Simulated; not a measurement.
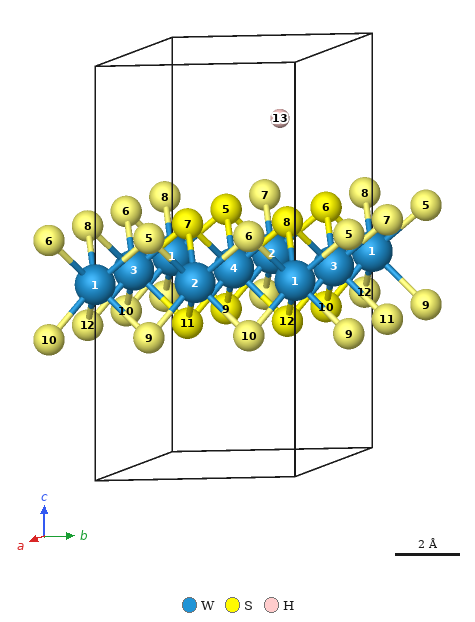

Fig. 1: The structure (ball-and-stick view of the cell of the calculation, with the vacuum cut short, seen slightly off an axis; neighbours outside the cell are drawn fainter; atoms are numbered from 1 in the order of the input). An atom can appear more than once, as a periodic image.

**Single-point calculation, with input and output: W4HS8 (part 1 of 2)**

System: W4HS8 (slab, 13 atoms in the cell).
Method: DFT PBE+D3(BJ), scalar-relativistic, plane waves, PAW, PAW set soft_1, spin-polarised.

Figures and captions count atoms from 1; the log counts them from 0 in places.

What the program printed:
```
Engine: dft, x86_64-unknown-linux-gnu
Pseudopotentials: kind: paw
Pseudopotential: W, paw, valence charge 14, recommended cutoff 420 eV (normal), [file]
Pseudopotential: S, paw, valence charge 6, recommended cutoff 420 eV (normal), [file]
Pseudopotential: H, paw, valence charge 1, recommended cutoff 420 eV (normal), [file]
Functional definition: PBE
  parameter kappa = 0.804
  parameter beta = 0.06672455060314922
  exchange = pbe_x(kappa = kappa, mu = beta*pi^2/3)
  correlation = pbe_c(beta = beta)
Crystal: 13 atoms, lattice volume = 696.900 Å³
Basis set: ecut = 420 eV, 13651 PW (Γ), exchange–correlation on 90×90×270 points (8 copies of the dense FFT grid, shifted against one another)
Bands: 66, of which v1, the nominal top of the filled ones, is band 53 counted from 1 (52 counted from 0)
Symmetry: 6 space group operations
k-points: 7 of 36 (time reversal used)
Non-local potential: W, projectors of the file, l = 0: 3, l = 1: 2, l = 2: 2, l = 3: 1
Non-local potential: S, projectors of the file, l = 0: 2, l = 1: 2, l = 2: 1
Non-local potential: H, projectors of the file, l = 0: 2, l = 1: 1
PAW form: soft (Blöchl's): semilocal exchange-correlation on the pseudo side does not see the compensation charge
PAW one-centre angular grid: W, 590 points (default); XC on 64 Gauss nodes
PAW one-centre angular grid: S, 110 points (default); XC on 64 Gauss nodes
PAW one-centre angular grid: H, 110 points (default); XC on 64 Gauss nodes
Starting moments: Σ|m| = 1 μB on 1 of 13 sites
Initial wavefunctions: pseudopotential atomic-orbital guess
Functional: x = pbe(κ = 0.804, μ = 0.2195149727645171), c = pbe(β = 0.06672455060314922)
SCF iter   1: F=—  HF=-48789.148305 eV  |F-HF|=—  |Δ(HF+E_count)|=         —  Δρ=1.33e-2 (↑1.33e-2 ↓1.31e-2)  dr2=5.50e0  dr2_m=8.84e-3  M=1.000 μB ∫|m|=1.009 μB  β_m=1.00  ethr=3.10e-3  p=-0.000 e·Å  D=-1.48e-7 V/Å  ΔV_dip=0.00 eV  dr2_dipole=4.97e-7  V_vac-E_F(+/−)=5.78/5.78 eV  ⟨swp⟩=9.8  Hψ=4792  notcnv=0
efield: sawtooth ramp at fractional position 0.8311 (placed from the atoms, in the widest stretch of the axis that holds none; the zero of the levels goes with the place), width 0.0400; the density the first Hamiltonian is built on has a dipole p = -0.000 e·Å; the dipole correction subtracts the counter field D = -1.48e-7 V/Å, which shifts the + side's vacuum level by +0.00 eV against the − side's; the planar-averaged density in the ramp window peaks in size at 3.0e-7 e/Å³
preconditioner: auto → Resta (q_TF=auto, 1.990 Å⁻¹)  ε∞=2.9  [insulator: Δε(μ)=1.876 eV  Ē_g=8.726 eV  σ=0.050 eV  W_gap=1.00  n_scr=84 (ndim 8)  ℏωp=12.0 eV  f_vac=0.632  D(μ)=0.00/eV (n_scr^D=0)  ε∞_Penn≈2.9  vacuum switching on, ρ_ref=5.5e-3 e/Å³]
spin=Collinear: Resta preconditioning applied to the charge; magnetization (m = ρ↑ − ρ↓) channel mixes plain (no charge-response kernel on spin).
SCF iter   2: F=—  HF=-48788.032187 eV  |F-HF|=—  |Δ(HF+E_count)|=    1.12e0  Δρ=7.97e-3 (↑7.97e-3 ↓7.86e-3)  dr2=2.02e0  dr2_m=2.61e-3  M=1.000 μB ∫|m|=1.010 μB  β_m=1.00  ethr=3.10e-3  p=-0.001 e·Å  D=-1.60e-4 V/Å  ΔV_dip=0.00 eV  dr2_dipole=1.08e-5  V_vac-E_F(+/−)=5.67/5.67 eV  ⟨swp⟩=2.9  Hψ=1627  notcnv=0  defer=91  κ⁻¹=1.0e0(r=1)
SCF iter   3: F=—  HF=-48787.559121 eV  |F-HF|=—  |Δ(HF+E_count)|=   4.73e-1  Δρ=4.08e-3 (↑4.08e-3 ↓4.02e-3)  dr2=3.78e-1  dr2_m=7.54e-4  M=1.000 μB ∫|m|=1.011 μB  β_m=1.00  ethr=1.93e-3  p=0.000 e·Å  D=7.73e-5 V/Å  ΔV_dip=-0.00 eV  dr2_dipole=3.54e-7  V_vac-E_F(+/−)=5.20/5.21 eV  ⟨swp⟩=2.7  Hψ=1379  notcnv=0  defer=91  κ⁻¹=2.2e-1(r=2)
SCF iter   4: F=—  HF=-48787.485540 eV  |F-HF|=—  |Δ(HF+E_count)|=   7.36e-2  Δρ=1.69e-3 (↑1.69e-3 ↓1.67e-3)  dr2=4.98e-2  dr2_m=1.07e-4  M=1.000 μB ∫|m|=1.012 μB  β_m=1.00  ethr=3.60e-4  p=0.001 e·Å  D=1.63e-4 V/Å  ΔV_dip=-0.00 eV  dr2_dipole=7.80e-7  V_vac-E_F(+/−)=4.89/4.89 eV  ⟨swp⟩=3.1  Hψ=1575  notcnv=0  defer=91  κ⁻¹=4.4e-3(r=3)
SCF iter   5: F=—  HF=-48787.483609 eV  |F-HF|=—  |Δ(HF+E_count)|=   1.93e-3  Δρ=2.78e-4 (↑2.78e-4 ↓2.72e-4)  dr2=1.89e-3  dr2_m=3.63e-6  M=1.000 μB ∫|m|=1.013 μB  β_m=1.20  ethr=4.74e-5  p=0.001 e·Å  D=3.63e-4 V/Å  ΔV_dip=-0.01 eV  dr2_dipole=1.63e-6  V_vac-E_F(+/−)=4.76/4.77 eV  ⟨swp⟩=2.1  Hψ=1319  notcnv=0  defer=91
Mixer restart at iter 5: flushing history
spin-set hold released at iteration 5 (site moments contracting): the magnetisation degrees of freedom join the quasi-Newton model from the next iteration; the mixer history was flushed
SCF iter   6: F=—  HF=-48787.484351 eV  |F-HF|=—  |Δ(HF+E_count)|=   7.42e-4  Δρ=2.02e-4 (↑2.02e-4 ↓2.02e-4)  dr2=1.02e-3  dr2_m=6.97e-8  M=1.000 μB ∫|m|=1.013 μB  β_m=0.65  ethr=1.80e-6  p=0.001 e·Å  D=2.35e-4 V/Å  ΔV_dip=-0.00 eV  dr2_dipole=4.87e-7  V_vac-E_F(+/−)=4.76/4.76 eV  ⟨swp⟩=2.8  Hψ=1623  notcnv=0  defer=91
density mixer auto → msr1: gapped (density of states about μ 0.06 of a free-electron gas's, 84 screened modes)
SCF iter   7: F=—  HF=-48787.485965 eV  |F-HF|=—  |Δ(HF+E_count)|=   1.61e-3  Δρ=7.04e-5 (↑6.81e-5 ↓7.04e-5)  dr2=4.10e-4  dr2_m=3.02e-6  M=1.000 μB ∫|m|=1.013 μB  β_m=0.59  ethr=9.68e-7  p=0.003 e·Å  D=7.16e-4 V/Å  ΔV_dip=-0.01 eV  dr2_dipole=5.99e-5  V_vac-E_F(+/−)=4.72/4.74 eV  ⟨swp⟩=2.1  Hψ=1371  notcnv=0  defer=91
SCF iter   8: F=—  HF=-48787.486026 eV  |F-HF|=—  |Δ(HF+E_count)|=   6.12e-5  Δρ=3.72e-5 (↑3.72e-5 ↓3.55e-5)  dr2=9.10e-5  dr2_m=2.36e-6  M=1.000 μB ∫|m|=1.013 μB  β_m=0.59  ethr=3.90e-7  p=0.000 e·Å  D=1.29e-6 V/Å  ΔV_dip=-0.00 eV  dr2_dipole=1.45e-5  V_vac-E_F(+/−)=4.73/4.73 eV  ⟨swp⟩=2.0  Hψ=1198  notcnv=0  defer=91
SCF iter   9: F=—  HF=-48787.486172 eV  |F-HF|=—  |Δ(HF+E_count)|=   1.46e-4  Δρ=1.85e-5 (↑1.85e-5 ↓1.59e-5)  dr2=1.92e-5  dr2_m=4.29e-7  M=1.000 μB ∫|m|=1.013 μB  β_m=0.60  ethr=8.67e-8  p=0.001 e·Å  D=2.28e-4 V/Å  ΔV_dip=-0.00 eV  dr2_dipole=8.53e-7  V_vac-E_F(+/−)=4.73/4.73 eV  ⟨swp⟩=2.6  Hψ=1335  notcnv=0  defer=91
SCF iter  10: F=—  HF=-48787.486322 eV  |F-HF|=—  |Δ(HF+E_count)|=   1.50e-4  Δρ=8.55e-6 (↑7.54e-6 ↓8.55e-6)  dr2=4.58e-6  dr2_m=7.58e-8  M=1.000 μB ∫|m|=1.013 μB  β_m=0.55  ethr=1.82e-8  p=0.000 e·Å  D=1.08e-4 V/Å  ΔV_dip=-0.00 eV  dr2_dipole=1.39e-7  V_vac-E_F(+/−)=4.72/4.73 eV  ⟨swp⟩=3.1  Hψ=1499  notcnv=0  defer=91
SCF iter  11: F=—  HF=-48787.486358 eV  |F-HF|=—  |Δ(HF+E_count)|=   3.55e-5  Δρ=4.40e-6 (↑3.03e-6 ↓4.40e-6)  dr2=9.38e-7  dr2_m=2.39e-8  M=1.000 μB ∫|m|=1.013 μB  β_m=0.78  ethr=4.36e-9  p=0.000 e·Å  D=8.34e-5 V/Å  ΔV_dip=-0.00 eV  dr2_dipole=1.15e-12  V_vac-E_F(+/−)=4.72/4.73 eV  ⟨swp⟩=2.9  Hψ=1427  notcnv=0  defer=91
SCF iter  12: F=—  HF=-48787.486368 eV  |F-HF|=—  |Δ(HF+E_count)|=   1.03e-5  Δρ=2.13e-6 (↑1.95e-6 ↓2.13e-6)  dr2=3.21e-7  dr2_m=2.50e-9  M=1.000 μB ∫|m|=1.013 μB  β_m=0.72  ethr=8.93e-10  p=0.000 e·Å  D=9.51e-6 V/Å  ΔV_dip=-0.00 eV  dr2_dipole=8.64e-10  V_vac-E_F(+/−)=4.73/4.73 eV  ⟨swp⟩=3.5  Hψ=1545  notcnv=0  defer=91
SCF iter  13: F=—  HF=-48787.486369 eV  |F-HF|=—  |Δ(HF+E_count)|=   5.64e-7  Δρ=1.61e-6 (↑1.61e-6 ↓1.35e-6)  dr2=1.55e-7  dr2_m=7.61e-10  M=1.000 μB ∫|m|=1.013 μB  β_m=0.61  ethr=3.06e-10  p=-0.000 e·Å  D=-1.03e-5 V/Å  ΔV_dip=0.00 eV  dr2_dipole=2.39e-10  V_vac-E_F(+/−)=4.73/4.73 eV  ⟨swp⟩=2.6  Hψ=1425  notcnv=0  defer=91
SCF iter  14: F=-48787.486369 eV  HF=-48787.486369 eV  |F-HF|=9.31e-9  |Δ(HF+E_count)|=   1.06e-8  Δρ=5.43e-7 (↑5.43e-7 ↓4.43e-7)  dr2=1.56e-8  dr2_m=9.17e-11  M=1.000 μB ∫|m|=1.013 μB  ethr=9.52e-11  p=-0.000 e·Å  D=-1.62e-5 V/Å  ΔV_dip=0.00 eV  dr2_dipole=5.08e-11  V_vac-E_F(+/−)=4.73/4.73 eV  ⟨swp⟩=22.7  Hψ=8041  notcnv=0
SCF 1 converged in 14 iterations: F = -48787.486369 eV  dr2 = 1.56e-8
  greatest PAW one-centre occupation: 0.999 electrons in one spin orbital (limit 2), on the W atom at site 0 (counted from 0), in its partial waves of l = 0
```

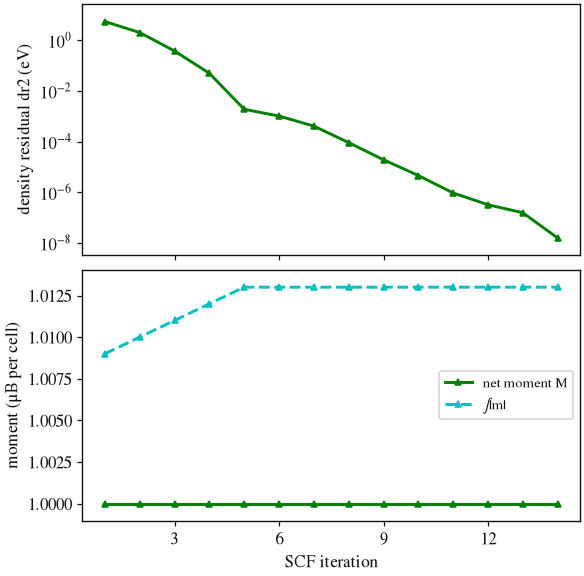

Fig. 2: Convergence of the self-consistent field: density residual dr2 and magnetic moment against the SCF iteration. The residual falls at every step. The net moment stays at 1.0 μB per cell.

```
WARN: The output density's exchange-correlation potential varies sharply where the density is thin. Do not read a vacuum level from v_tot or v_xc, or from such a field of the output density. On a cell that repeats whose density bears no net charge and no dipole along the vacuum's axis use v_es (v_loc + v_h of the components); under efield.dipole_correction with no amplitude use v_es + v_field, which holds any external_charges[].barrier, or the levels of the report's work_function block, which leave it out; under a non-zero efield.amplitude the vacuum is tilted and has no level; on a cell that repeats and bears such a dipole with no correction it is tilted too, and efield.dipole_correction with no amplitude gives each side of its ramp a level where efield: is served; in a cell that repeats whose density bears a net charge (total_charge, or a fill off its count) it is curved and has none; of a slab under crystal.periodic whose density bears no net charge use v_es, which has a level on each side, short of where the two are joined; of another it falls or rises all the way out and has none; of a slab beside external_charges read slab_vacuum_level instead, which it has where they leave it neutral. The grid or the basis barely resolves most such structure, and the values can differ between equally converged runs; as a rule a tighter scf.convergence.dr2_threshold does not remove it. Where the density itself ripples (under the LDA too) a higher basis.ecutwfc lessens it. The files hold the spikes' plane waves up to the density's cutoff. Files: v_tot_of_output_density and the like, and their columns of v_z.tsv (output.write_potential); v_xc_of_output_density and the like, and their columns of v_comp_z.tsv (output.write_potential_components). Measured: with its Gaussian average of σ = 0.25 Å subtracted twice, the exchange-correlation potential is over 0.1 eV at 1793 of the grid points where the equally averaged density (valence and model cores) is under 1e-3 e/Å³, and 0.891 eV at the most among them, at an averaged density of 2.3e-8 e/Å³. The input density's (outcome.potential() and, of a run that writes arrays, v_tot and v_xc) is over 0.1 eV, so measured, at 1652 points of its own thin density, 0.753 eV at the most. See output.write_potential in the manual, Limitations
SCF converged after 14 iterations
Magnetization: 1.0000 μB (53.0000 up, 52.0000 down)
Absolute magnetization: 1.0127 μB (∫|ρ↑−ρ↓|, with the PAW one-centre terms)
Spin contamination: 0.0003 ħ² per cell (⟨S²⟩ above its minimum at these occupations)
Per-site moments (μB) at R_I (Å): [(0.004536217103846019, 0.9943970422319933), (-9.217753535252454e-5, 0.9943970422319933), (-9.217753535240928e-5, 0.9943970422319933), (-9.21775353525129e-5, 0.9943970422319933), (0.002729273131886593, 0.9943970422319937), (0.002729273131886546, 0.9943970422319937), (0.0009204157401993788, 0.9943970422319935), (0.002729273131886533, 0.9943970422319937), (0.0002084415510527266, 0.9943970422319933), (0.00020844155105275363, 0.9943970422319933), (0.00010685553765801748, 0.9943970422319933), (0.00020844155105273306, 0.9943970422319933), (0.917976300661133, 1.4483208317607539)]
Free energy (F): -48787.486369 eV
Harris-Foulkes:  -48787.486369 eV  (|F-HF|=9.31e-9)
Internal energy: -48787.486369 eV  (E = F + TS)
E sigma→0 (E₀):  -48787.486369 eV
Fermi energy:    0.422687 eV
Dipole field:    D = -0.000021 V/Å  (p = -0.000082 e·Å, saw-weighted, corrected)
Work function:   Φ+ = 4.7263 eV   Φ− = 4.7259 eV
Levels:          The Fermi level and band energies are counted from a zero that moves with the ramp; work functions are not
--- Per-component energies (eV) ---
  E_band       = -1955.465929
  E_kinetic    = 2548.508519
  E_local      = -64208.387341  (includes V_loc(G=0)·N_el)
  E_nonlocal   = 175.733075
  E_hartree    = 30926.863339
  E_xc         = -1791.434875
  E_vxc        = -1599.431456  (∫ρ·V_xc dr)
  E_paw        = -39179.252513  (= ΣΔE_a)
  E_vpaw       = -725.616290  (= ΣTr[D̂ρ^β])
  E_aug_tail   = -0.000115  (compensation charges beyond the density's cutoff)
  E_efield     = 0.000000  (sawtooth field / dipole correction)
  E_vefield    = -0.003257  (∫n·V_field dr)
  E_ewald      = 22744.258292
  E_disp       = -3.774750  (pairwise vdW)
  E_smearing   = -0.000000  (= −TS)
  E_closure    = -0.000000  (closes the sum)
  Σ components = -48787.486369   (vs F -48787.486369, Δ=0.00e0)
--- Forces (eV/Å), atoms counted from 1 ---
  atom   1  W     -0.00000000    -0.00000000    -0.00900996
  atom   2  W      0.00273756     0.00158053     0.00709808
  atom   3  W      0.00000000    -0.00316106     0.00709808
  atom   4  W     -0.00273756     0.00158053     0.00709808
  atom   5  S      0.00000000    -0.00069681     0.00585589
  atom   6  S     -0.00060346     0.00034841     0.00585589
  atom   7  S      0.00000000     0.00000000     0.00949006
  atom   8  S      0.00060346     0.00034841     0.00585589
  atom   9  S      0.00000000    -0.00005299    -0.00236789
  atom  10  S     -0.00004589     0.00002650    -0.00236789
  atom  11  S      0.00000000     0.00000000    -0.00203889
  atom  12  S      0.00004589     0.00002650    -0.00236789
  atom  13  H      0.00000000    -0.00000000    -0.03021547
  max |Σ_I F_I| component: 1.60e-5 eV/Å
--- Band table (eV; the first three rows and the last of 14) ---
```

Run time: the PBE+D3(BJ) single point behind this (13 atoms in its input) took 23 s of wall time on 2 threads of Intel Xeon 6975P-C (Granite Rapids), with a peak memory of 1.2 GiB. The command was `dft run input.yaml --threads 2 --pin off --max-ram 6144MiB --backend cpu --events-out ev --progress --plain --runs-dir out`. The host was shared, and the program was a development build.
